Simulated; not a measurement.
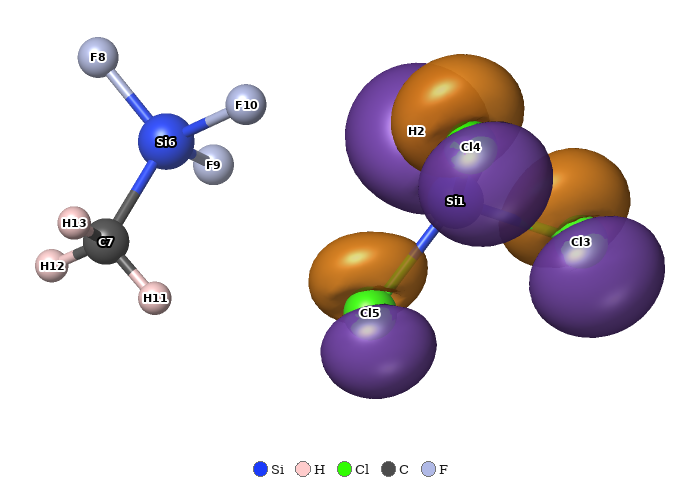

Figure 1: Cl$_{3}$HSi···CH$_{3}$F$_{3}$Si. The HOMO−1 at ±0.1 Å⁻³ᐟ² (orange and purple are the two phases), seen at a tilt.

The reactant side of a reaction path; geometry: PBE0-D4/def2-TZVP.

Method: RKS PBE0-D4/def2-TZVPP.

Input

```
crystal:
  periodic: [false, false, false]
  atoms:
    - {symbol: Si, position_ang: [-1.377292, -0.648075, -2.339656]}
    - {symbol: H, position_ang: [-0.544755, -1.735399, -1.814647]}
    - {symbol: Cl, position_ang: [-1.572207, -0.855775, -4.350881]}
    - {symbol: Cl, position_ang: [-3.212141, -0.683505, -1.479089]}
    - {symbol: Cl, position_ang: [-0.486284, 1.144115, -1.955008]}
    - {symbol: Si, position_ang: [0.837911, -0.462033, 1.305246]}
    - {symbol: C, position_ang: [0.975273, 1.312150, 1.714242]}
    - {symbol: F, position_ang: [1.285619, -1.378756, 2.509944]}
    - {symbol: F, position_ang: [1.730151, -0.863452, 0.065107]}
    - {symbol: F, position_ang: [-0.645919, -0.874909, 0.944422]}
    - {symbol: H, position_ang: [0.651859, 1.922282, 0.869318]}
    - {symbol: H, position_ang: [2.008379, 1.570008, 1.955213]}
    - {symbol: H, position_ang: [0.349507, 1.553346, 2.575789]}
basis:
  gaussian: {orbitals: def2-TZVPP}
hamiltonian: {xc: pbe0, dispersion: d4}
output: {orbitals: {seedname: orbitals}}
```

Launched as:

```sh
dft run in.yaml --threads 2 --pin off --events-out ev --progress --plain --max-ram 32768MiB --backend cuda --devices 0, --max-vram 18GiB
```

Q: Describe this orbital and give its energy.

A: It lies mainly on Cl3 (about 25 %), Cl4 (about 25 %), H2 (about 20 %), Si1 (about 15 %) and Cl5 (about 15 %). Its energy is −9.55 eV.

Time and hardware: a run of the PBE0-D4/def2-TZVPP calculation behind this (13 atoms in its input) took 9 s (wall time) on one NVIDIA H100 GPU, with 2 threads of AMD EPYC 7R13. The host and GPU were shared, and the program was a development build.
